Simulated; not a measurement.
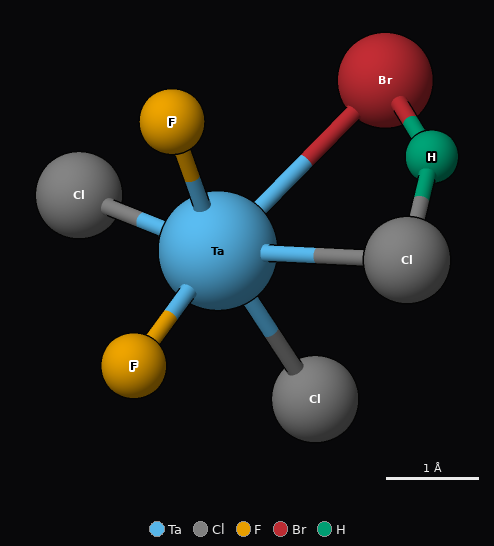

**Figure 1.** The starting structure (ball-and-stick view, seen at a tilt). Sticks mark near contacts. Bond lengths as drawn: Br–H 1.69 Å, Br–Ta 2.77 Å, Cl–H 1.61 Å, Cl–Ta 2.29 to 2.58 Å and F–Ta 1.87 to 1.89 Å.

## Molecular dynamics, with input and output: TaHBrCl$_{3}$F$_{2}$ (part 1 of 4)

- system: TaHBrCl$_{3}$F$_{2}$
- method: RKS PBE/def2-SVP

It belongs to a series of runs on one base structure; here: dynamics from the highest image of the converged band.

**The input**
```yaml
crystal:
  periodic: [false, false, false]
  atoms:
    - { symbol: Ta, position_ang: [-0.039324, 0.295804, -0.172459] }
    - { symbol: Cl, position_ang: [2.450741, -0.366839, -0.344284] }
    - { symbol: F, position_ang: [0.453007, 0.739445, 1.601595] }
    - { symbol: Cl, position_ang: [-0.186925, -0.169805, -2.454276] }
    - { symbol: Cl, position_ang: [-1.999978, 1.47679, -0.072249] }
    - { symbol: F, position_ang: [-0.5293, -1.431912, 0.336121] }
    - { symbol: Br, position_ang: [1.374246, 2.593707, -0.801824] }
    - { symbol: H, position_ang: [2.333332, 1.215907, -0.623523] }
basis:
  gaussian: { orbitals: def2-SVP }
hamiltonian:
  xc: pbe
md:
  timestep: 0.5
  n_steps: 200
  ensemble: nve
  temperature: 100.0
  initial_velocities: maxwell_boltzmann
  seed: 7562
```

Run on 4 threads of Arm Neoverse V1, 24 GiB of memory available, shared host.

Command:
```bash
dft run input.yaml --threads 4 --pin off --max-ram 5120MiB --backend cpu --events-out ev --progress --plain --runs-dir out
```

**Log**
```
Engine: dft, aarch64-unknown-linux-gnu
Functional definition: PBE
  parameter kappa = 0.804
  parameter beta = 0.06672455060314922
  exchange = pbe_x(kappa = kappa, mu = beta*pi^2/3)
  correlation = pbe_c(beta = beta)
1588 factors; their error is unknown
mean field evaluation 1: about -114565.5034 eV, gradient 5.2e1 eV
mean field evaluation 2: about -114408.3469 eV, gradient 3.0e2 eV
mean field evaluation 4: about -114568.3374 eV, gradient 3.0e1 eV
mean field evaluation 8: about -114570.3911 eV, gradient 6.6e-1 eV
mean field evaluation 16: about -114570.2656 eV, gradient 2.1e-3 eV
mean field -114570.26555741 eV, -4210.3796007196 hartree, gradient 2.3e-5 eV, S^2 0.000000; 0 other end points of the search recorded, 0 dependent functions left out
the calculation of the forces begins
reference -114570.26562107 eV, -4210.3796030592 hartree; 59, 59 occupied and 92, 92 virtual orbitals, 1588 factors
md step     0: t =     0.00 fs  T =   100.0 K  F+E_penalty+E_count = -114570.26555741 eV  E_kin = 0.077556 eV  conserved = -114570.18800141 eV  (32 SCF iters)
these checks for a lower state are left out or cut short: starts, cluster_reference, orbital_swaps, neighbouring_geometries, increment
1588 factors; their error is unknown
mean field -114570.26539430 eV, -4210.3795947256 hartree, gradient 1.6e-5 eV, S^2 0.000000; 0 other end points of the search recorded, 0 dependent functions left out
the calculation of the forces begins
reference -114570.26545797 eV, -4210.3795970654 hartree; 59, 59 occupied and 92, 92 virtual orbitals, 1588 factors
md step     1: t =     0.50 fs  T =    99.8 K  F+E_penalty+E_count = -114570.26539430 eV  E_kin = 0.077393 eV  conserved = -114570.18800109 eV  (34 SCF iters)
[... from here on the SCF iterations and repeated set-up lines of each step are left out, up to the last step ...]
md step     2: t =     1.00 fs  T =    99.2 K  F+E_penalty+E_count = -114570.26495140 eV  E_kin = 0.076951 eV  conserved = -114570.18800051 eV  (33 SCF iters)
md step     3: t =     1.50 fs  T =    98.3 K  F+E_penalty+E_count = -114570.26423740 eV  E_kin = 0.076238 eV  conserved = -114570.18799969 eV  (34 SCF iters)
md step     4: t =     2.00 fs  T =    97.0 K  F+E_penalty+E_count = -114570.26326486 eV  E_kin = 0.075266 eV  conserved = -114570.18799865 eV  (34 SCF iters)
md step     5: t =     2.50 fs  T =    95.5 K  F+E_penalty+E_count = -114570.26204989 eV  E_kin = 0.074052 eV  conserved = -114570.18799743 eV  (34 SCF iters)
md step     6: t =     3.00 fs  T =    93.6 K  F+E_penalty+E_count = -114570.26061166 eV  E_kin = 0.072616 eV  conserved = -114570.18799597 eV  (34 SCF iters)
md step     7: t =     3.50 fs  T =    91.5 K  F+E_penalty+E_count = -114570.25897235 eV  E_kin = 0.070978 eV  conserved = -114570.18799441 eV  (33 SCF iters)
md step     8: t =     4.00 fs  T =    89.2 K  F+E_penalty+E_count = -114570.25715632 eV  E_kin = 0.069164 eV  conserved = -114570.18799275 eV  (34 SCF iters)
md step     9: t =     4.50 fs  T =    86.6 K  F+E_penalty+E_count = -114570.25518990 eV  E_kin = 0.067199 eV  conserved = -114570.18799099 eV  (34 SCF iters)
md step    10: t =     5.00 fs  T =    84.0 K  F+E_penalty+E_count = -114570.25310092 eV  E_kin = 0.065112 eV  conserved = -114570.18798921 eV  (33 SCF iters)
md step    11: t =     5.50 fs  T =    81.1 K  F+E_penalty+E_count = -114570.25091805 eV  E_kin = 0.062931 eV  conserved = -114570.18798732 eV  (33 SCF iters)
md step    12: t =     6.00 fs  T =    78.2 K  F+E_penalty+E_count = -114570.24867097 eV  E_kin = 0.060685 eV  conserved = -114570.18798572 eV  (34 SCF iters)
md step    13: t =     6.50 fs  T =    75.3 K  F+E_penalty+E_count = -114570.24638856 eV  E_kin = 0.058405 eV  conserved = -114570.18798388 eV  (34 SCF iters)
md step    14: t =     7.00 fs  T =    72.4 K  F+E_penalty+E_count = -114570.24410019 eV  E_kin = 0.056118 eV  conserved = -114570.18798210 eV  (34 SCF iters)
md step    15: t =     7.50 fs  T =    69.4 K  F+E_penalty+E_count = -114570.24183425 eV  E_kin = 0.053854 eV  conserved = -114570.18798039 eV  (34 SCF iters)
md step    16: t =     8.00 fs  T =    66.6 K  F+E_penalty+E_count = -114570.23961801 eV  E_kin = 0.051639 eV  conserved = -114570.18797875 eV  (34 SCF iters)
md step    17: t =     8.50 fs  T =    63.8 K  F+E_penalty+E_count = -114570.23747776 eV  E_kin = 0.049500 eV  conserved = -114570.18797760 eV  (34 SCF iters)
md step    18: t =     9.00 fs  T =    61.2 K  F+E_penalty+E_count = -114570.23543696 eV  E_kin = 0.047461 eV  conserved = -114570.18797621 eV  (33 SCF iters)
md step    19: t =     9.50 fs  T =    58.7 K  F+E_penalty+E_count = -114570.23351799 eV  E_kin = 0.045543 eV  conserved = -114570.18797479 eV  (34 SCF iters)
md step    20: t =    10.00 fs  T =    56.4 K  F+E_penalty+E_count = -114570.23174116 eV  E_kin = 0.043767 eV  conserved = -114570.18797369 eV  (33 SCF iters)
md step    21: t =    10.50 fs  T =    54.3 K  F+E_penalty+E_count = -114570.23012412 eV  E_kin = 0.042151 eV  conserved = -114570.18797299 eV  (33 SCF iters)
md step    22: t =    11.00 fs  T =    52.5 K  F+E_penalty+E_count = -114570.22868141 eV  E_kin = 0.040709 eV  conserved = -114570.18797222 eV  (34 SCF iters)
md step    23: t =    11.50 fs  T =    50.9 K  F+E_penalty+E_count = -114570.22742553 eV  E_kin = 0.039454 eV  conserved = -114570.18797163 eV  (34 SCF iters)
md step    24: t =    12.00 fs  T =    49.5 K  F+E_penalty+E_count = -114570.22636592 eV  E_kin = 0.038395 eV  conserved = -114570.18797122 eV  (33 SCF iters)
md step    25: t =    12.50 fs  T =    48.4 K  F+E_penalty+E_count = -114570.22550913 eV  E_kin = 0.037538 eV  conserved = -114570.18797099 eV  (34 SCF iters)
md step    26: t =    13.00 fs  T =    47.6 K  F+E_penalty+E_count = -114570.22485875 eV  E_kin = 0.036888 eV  conserved = -114570.18797096 eV  (34 SCF iters)
md step    27: t =    13.50 fs  T =    47.0 K  F+E_penalty+E_count = -114570.22441535 eV  E_kin = 0.036444 eV  conserved = -114570.18797110 eV  (34 SCF iters)
md step    28: t =    14.00 fs  T =    46.7 K  F+E_penalty+E_count = -114570.22417635 eV  E_kin = 0.036205 eV  conserved = -114570.18797123 eV  (34 SCF iters)
md step    29: t =    14.50 fs  T =    46.6 K  F+E_penalty+E_count = -114570.22413682 eV  E_kin = 0.036165 eV  conserved = -114570.18797174 eV  (34 SCF iters)
md step    30: t =    15.00 fs  T =    46.8 K  F+E_penalty+E_count = -114570.22428836 eV  E_kin = 0.036316 eV  conserved = -114570.18797245 eV  (34 SCF iters)
md step    31: t =    15.50 fs  T =    47.3 K  F+E_penalty+E_count = -114570.22461989 eV  E_kin = 0.036647 eV  conserved = -114570.18797330 eV  (34 SCF iters)
md step    32: t =    16.00 fs  T =    47.9 K  F+E_penalty+E_count = -114570.22511780 eV  E_kin = 0.037143 eV  conserved = -114570.18797431 eV  (34 SCF iters)
md step    33: t =    16.50 fs  T =    48.7 K  F+E_penalty+E_count = -114570.22576591 eV  E_kin = 0.037790 eV  conserved = -114570.18797546 eV  (34 SCF iters)
md step    34: t =    17.00 fs  T =    49.7 K  F+E_penalty+E_count = -114570.22654580 eV  E_kin = 0.038569 eV  conserved = -114570.18797675 eV  (34 SCF iters)
md step    35: t =    17.50 fs  T =    50.9 K  F+E_penalty+E_count = -114570.22743696 eV  E_kin = 0.039459 eV  conserved = -114570.18797814 eV  (33 SCF iters)
md step    36: t =    18.00 fs  T =    52.1 K  F+E_penalty+E_count = -114570.22841712 eV  E_kin = 0.040437 eV  conserved = -114570.18797963 eV  (32 SCF iters)
md step    37: t =    18.50 fs  T =    53.5 K  F+E_penalty+E_count = -114570.22946255 eV  E_kin = 0.041481 eV  conserved = -114570.18798119 eV  (33 SCF iters)
md step    38: t =    19.00 fs  T =    54.9 K  F+E_penalty+E_count = -114570.23054859 eV  E_kin = 0.042566 eV  conserved = -114570.18798303 eV  (33 SCF iters)
md step    39: t =    19.50 fs  T =    56.3 K  F+E_penalty+E_count = -114570.23164915 eV  E_kin = 0.043664 eV  conserved = -114570.18798468 eV  (33 SCF iters)
md step    40: t =    20.00 fs  T =    57.7 K  F+E_penalty+E_count = -114570.23273837 eV  E_kin = 0.044752 eV  conserved = -114570.18798623 eV  (33 SCF iters)
md step    41: t =    20.50 fs  T =    59.1 K  F+E_penalty+E_count = -114570.23379042 eV  E_kin = 0.045803 eV  conserved = -114570.18798784 eV  (32 SCF iters)
md step    42: t =    21.00 fs  T =    60.3 K  F+E_penalty+E_count = -114570.23477968 eV  E_kin = 0.046790 eV  conserved = -114570.18798934 eV  (33 SCF iters)
md step    43: t =    21.50 fs  T =    61.5 K  F+E_penalty+E_count = -114570.23568164 eV  E_kin = 0.047691 eV  conserved = -114570.18799082 eV  (33 SCF iters)
md step    44: t =    22.00 fs  T =    62.5 K  F+E_penalty+E_count = -114570.23647295 eV  E_kin = 0.048481 eV  conserved = -114570.18799219 eV  (32 SCF iters)
md step    45: t =    22.50 fs  T =    63.4 K  F+E_penalty+E_count = -114570.23713207 eV  E_kin = 0.049139 eV  conserved = -114570.18799341 eV  (33 SCF iters)
md step    46: t =    23.00 fs  T =    64.0 K  F+E_penalty+E_count = -114570.23763966 eV  E_kin = 0.049645 eV  conserved = -114570.18799448 eV  (33 SCF iters)
md step    47: t =    23.50 fs  T =    64.4 K  F+E_penalty+E_count = -114570.23797886 eV  E_kin = 0.049983 eV  conserved = -114570.18799539 eV  (33 SCF iters)
md step    48: t =    24.00 fs  T =    64.6 K  F+E_penalty+E_count = -114570.23813568 eV  E_kin = 0.050140 eV  conserved = -114570.18799609 eV  (33 SCF iters)
md step    49: t =    24.50 fs  T =    64.6 K  F+E_penalty+E_count = -114570.23809934 eV  E_kin = 0.050103 eV  conserved = -114570.18799656 eV  (34 SCF iters)
md step    50: t =    25.00 fs  T =    64.3 K  F+E_penalty+E_count = -114570.23786250 eV  E_kin = 0.049866 eV  conserved = -114570.18799682 eV  (34 SCF iters)
md step    51: t =    25.50 fs  T =    63.7 K  F+E_penalty+E_count = -114570.23742137 eV  E_kin = 0.049425 eV  conserved = -114570.18799684 eV  (34 SCF iters)
md step    52: t =    26.00 fs  T =    62.9 K  F+E_penalty+E_count = -114570.23677592 eV  E_kin = 0.048779 eV  conserved = -114570.18799663 eV  (34 SCF iters)
md step    53: t =    26.50 fs  T =    61.8 K  F+E_penalty+E_count = -114570.23592987 eV  E_kin = 0.047934 eV  conserved = -114570.18799618 eV  (33 SCF iters)
md step    54: t =    27.00 fs  T =    60.5 K  F+E_penalty+E_count = -114570.23489073 eV  E_kin = 0.046895 eV  conserved = -114570.18799553 eV  (34 SCF iters)
md step    55: t =    27.50 fs  T =    58.9 K  F+E_penalty+E_count = -114570.23366955 eV  E_kin = 0.045675 eV  conserved = -114570.18799464 eV  (34 SCF iters)
md step    56: t =    28.00 fs  T =    57.1 K  F+E_penalty+E_count = -114570.23228091 eV  E_kin = 0.044287 eV  conserved = -114570.18799354 eV  (34 SCF iters)
md step    57: t =    28.50 fs  T =    55.1 K  F+E_penalty+E_count = -114570.23074261 eV  E_kin = 0.042750 eV  conserved = -114570.18799228 eV  (34 SCF iters)
md step    58: t =    29.00 fs  T =    53.0 K  F+E_penalty+E_count = -114570.22907525 eV  E_kin = 0.041084 eV  conserved = -114570.18799085 eV  (33 SCF iters)
md step    59: t =    29.50 fs  T =    50.7 K  F+E_penalty+E_count = -114570.22730196 eV  E_kin = 0.039313 eV  conserved = -114570.18798928 eV  (34 SCF iters)
md step    60: t =    30.00 fs  T =    48.3 K  F+E_penalty+E_count = -114570.22544796 eV  E_kin = 0.037460 eV  conserved = -114570.18798761 eV  (34 SCF iters)
md step    61: t =    30.50 fs  T =    45.8 K  F+E_penalty+E_count = -114570.22353966 eV  E_kin = 0.035554 eV  conserved = -114570.18798551 eV  (34 SCF iters)
md step    62: t =    31.00 fs  T =    43.4 K  F+E_penalty+E_count = -114570.22160563 eV  E_kin = 0.033622 eV  conserved = -114570.18798375 eV  (34 SCF iters)
md step    63: t =    31.50 fs  T =    40.9 K  F+E_penalty+E_count = -114570.21967390 eV  E_kin = 0.031692 eV  conserved = -114570.18798197 eV  (34 SCF iters)
md step    64: t =    32.00 fs  T =    38.4 K  F+E_penalty+E_count = -114570.21777289 eV  E_kin = 0.029793 eV  conserved = -114570.18798023 eV  (34 SCF iters)
md step    65: t =    32.50 fs  T =    36.0 K  F+E_penalty+E_count = -114570.21593057 eV  E_kin = 0.027952 eV  conserved = -114570.18797863 eV  (34 SCF iters)
md step    66: t =    33.00 fs  T =    33.8 K  F+E_penalty+E_count = -114570.21417368 eV  E_kin = 0.026197 eV  conserved = -114570.18797705 eV  (34 SCF iters)
md step    67: t =    33.50 fs  T =    31.7 K  F+E_penalty+E_count = -114570.21252768 eV  E_kin = 0.024552 eV  conserved = -114570.18797558 eV  (34 SCF iters)
md step    68: t =    34.00 fs  T =    29.7 K  F+E_penalty+E_count = -114570.21101576 eV  E_kin = 0.023042 eV  conserved = -114570.18797401 eV  (34 SCF iters)
md step    69: t =    34.50 fs  T =    28.0 K  F+E_penalty+E_count = -114570.20965957 eV  E_kin = 0.021687 eV  conserved = -114570.18797288 eV  (34 SCF iters)
md step    70: t =    35.00 fs  T =    26.4 K  F+E_penalty+E_count = -114570.20847722 eV  E_kin = 0.020505 eV  conserved = -114570.18797192 eV  (34 SCF iters)
md step    71: t =    35.50 fs  T =    25.2 K  F+E_penalty+E_count = -114570.20748417 eV  E_kin = 0.019513 eV  conserved = -114570.18797113 eV  (33 SCF iters)
md step    72: t =    36.00 fs  T =    24.1 K  F+E_penalty+E_count = -114570.20669269 eV  E_kin = 0.018722 eV  conserved = -114570.18797057 eV  (34 SCF iters)
md step    73: t =    36.50 fs  T =    23.4 K  F+E_penalty+E_count = -114570.20611162 eV  E_kin = 0.018141 eV  conserved = -114570.18797023 eV  (34 SCF iters)
md step    74: t =    37.00 fs  T =    22.9 K  F+E_penalty+E_count = -114570.20574642 eV  E_kin = 0.017776 eV  conserved = -114570.18797019 eV  (34 SCF iters)
md step    75: t =    37.50 fs  T =    22.7 K  F+E_penalty+E_count = -114570.20559877 eV  E_kin = 0.017628 eV  conserved = -114570.18797029 eV  (34 SCF iters)
md step    76: t =    38.00 fs  T =    22.8 K  F+E_penalty+E_count = -114570.20566707 eV  E_kin = 0.017696 eV  conserved = -114570.18797060 eV  (33 SCF iters)
md step    77: t =    38.50 fs  T =    23.2 K  F+E_penalty+E_count = -114570.20594623 eV  E_kin = 0.017975 eV  conserved = -114570.18797112 eV  (34 SCF iters)
md step    78: t =    39.00 fs  T =    23.8 K  F+E_penalty+E_count = -114570.20642782 eV  E_kin = 0.018456 eV  conserved = -114570.18797183 eV  (33 SCF iters)
md step    79: t =    39.50 fs  T =    24.7 K  F+E_penalty+E_count = -114570.20710031 eV  E_kin = 0.019128 eV  conserved = -114570.18797272 eV  (34 SCF iters)
md step    80: t =    40.00 fs  T =    25.8 K  F+E_penalty+E_count = -114570.20794933 eV  E_kin = 0.019975 eV  conserved = -114570.18797384 eV  (33 SCF iters)
md step    81: t =    40.50 fs  T =    27.1 K  F+E_penalty+E_count = -114570.20895773 eV  E_kin = 0.020983 eV  conserved = -114570.18797503 eV  (33 SCF iters)
md step    82: t =    41.00 fs  T =    28.5 K  F+E_penalty+E_count = -114570.21010625 eV  E_kin = 0.022130 eV  conserved = -114570.18797635 eV  (32 SCF iters)
md step    83: t =    41.50 fs  T =    30.2 K  F+E_penalty+E_count = -114570.21137364 eV  E_kin = 0.023396 eV  conserved = -114570.18797776 eV  (33 SCF iters)
md step    84: t =    42.00 fs  T =    31.9 K  F+E_penalty+E_count = -114570.21273706 eV  E_kin = 0.024758 eV  conserved = -114570.18797925 eV  (33 SCF iters)
md step    85: t =    42.50 fs  T =    33.8 K  F+E_penalty+E_count = -114570.21417233 eV  E_kin = 0.026192 eV  conserved = -114570.18798057 eV  (33 SCF iters)
md step    86: t =    43.00 fs  T =    35.7 K  F+E_penalty+E_count = -114570.21565514 eV  E_kin = 0.027673 eV  conserved = -114570.18798212 eV  (33 SCF iters)
md step    87: t =    43.50 fs  T =    37.6 K  F+E_penalty+E_count = -114570.21716022 eV  E_kin = 0.029177 eV  conserved = -114570.18798366 eV  (33 SCF iters)
md step    88: t =    44.00 fs  T =    39.6 K  F+E_penalty+E_count = -114570.21866256 eV  E_kin = 0.030677 eV  conserved = -114570.18798513 eV  (33 SCF iters)
md step    89: t =    44.50 fs  T =    41.5 K  F+E_penalty+E_count = -114570.22013779 eV  E_kin = 0.032151 eV  conserved = -114570.18798659 eV  (33 SCF iters)
md step    90: t =    45.00 fs  T =    43.3 K  F+E_penalty+E_count = -114570.22156224 eV  E_kin = 0.033574 eV  conserved = -114570.18798794 eV  (33 SCF iters)
md step    91: t =    45.50 fs  T =    45.0 K  F+E_penalty+E_count = -114570.22291375 eV  E_kin = 0.034924 eV  conserved = -114570.18798927 eV  (33 SCF iters)
md step    92: t =    46.00 fs  T =    46.7 K  F+E_penalty+E_count = -114570.22417152 eV  E_kin = 0.036181 eV  conserved = -114570.18799043 eV  (33 SCF iters)
md step    93: t =    46.50 fs  T =    48.1 K  F+E_penalty+E_count = -114570.22531687 eV  E_kin = 0.037325 eV  conserved = -114570.18799144 eV  (33 SCF iters)
md step    94: t =    47.00 fs  T =    49.4 K  F+E_penalty+E_count = -114570.22633306 eV  E_kin = 0.038341 eV  conserved = -114570.18799202 eV  (33 SCF iters)
md step    95: t =    47.50 fs  T =    50.6 K  F+E_penalty+E_count = -114570.22720662 eV  E_kin = 0.039214 eV  conserved = -114570.18799271 eV  (33 SCF iters)
md step    96: t =    48.00 fs  T =    51.5 K  F+E_penalty+E_count = -114570.22792591 eV  E_kin = 0.039933 eV  conserved = -114570.18799323 eV  (33 SCF iters)
md step    97: t =    48.50 fs  T =    52.2 K  F+E_penalty+E_count = -114570.22848236 eV  E_kin = 0.040489 eV  conserved = -114570.18799357 eV  (33 SCF iters)
md step    98: t =    49.00 fs  T =    52.7 K  F+E_penalty+E_count = -114570.22887032 eV  E_kin = 0.040877 eV  conserved = -114570.18799373 eV  (33 SCF iters)
md step    99: t =    49.50 fs  T =    53.0 K  F+E_penalty+E_count = -114570.22908701 eV  E_kin = 0.041093 eV  conserved = -114570.18799371 eV  (32 SCF iters)
md step   100: t =    50.00 fs  T =    53.0 K  F+E_penalty+E_count = -114570.22913257 eV  E_kin = 0.041139 eV  conserved = -114570.18799351 eV  (33 SCF iters)
md step   101: t =    50.50 fs  T =    52.9 K  F+E_penalty+E_count = -114570.22900994 eV  E_kin = 0.041017 eV  conserved = -114570.18799315 eV  (33 SCF iters)
md step   102: t =    51.00 fs  T =    52.5 K  F+E_penalty+E_count = -114570.22872472 eV  E_kin = 0.040732 eV  conserved = -114570.18799263 eV  (33 SCF iters)
md step   103: t =    51.50 fs  T =    52.0 K  F+E_penalty+E_count = -114570.22828499 eV  E_kin = 0.040293 eV  conserved = -114570.18799196 eV  (33 SCF iters)
md step   104: t =    52.00 fs  T =    51.2 K  F+E_penalty+E_count = -114570.22770118 eV  E_kin = 0.039710 eV  conserved = -114570.18799121 eV  (33 SCF iters)
```

The PBE/def2-SVP dynamics run behind this (8 atoms in its input) took 8.8 min of wall time on 4 threads of Arm Neoverse V1. The machine was shared with other jobs. The program was a development build.
